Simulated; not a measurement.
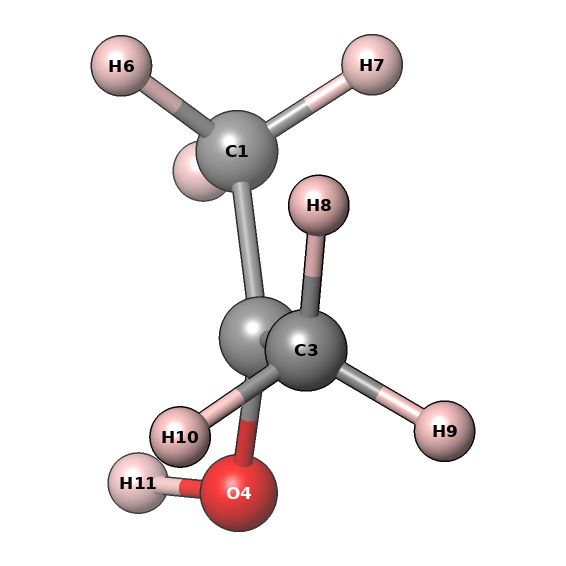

(Drawn from a calculation with the program.)

C2 lies behind C3. The molecule seen a little off the C3–C2 bond, C3 in front. Depth is shown by fading: the farther an atom, the more it takes the colour of the background. State: charge +1, singlet. Geometry: moved along internal coordinates away from the minimum.

> What is the torsion angle H8–C3–C2–O4? The sign is positive where the front bond must turn clockwise to cover the back bond.

180°, antiperiplanar (anti).

The PBE-D4/def2-TZVPP run behind this (11 atoms in its input) took 1.5 s on 4 threads (processor not recorded). The program was a development build.
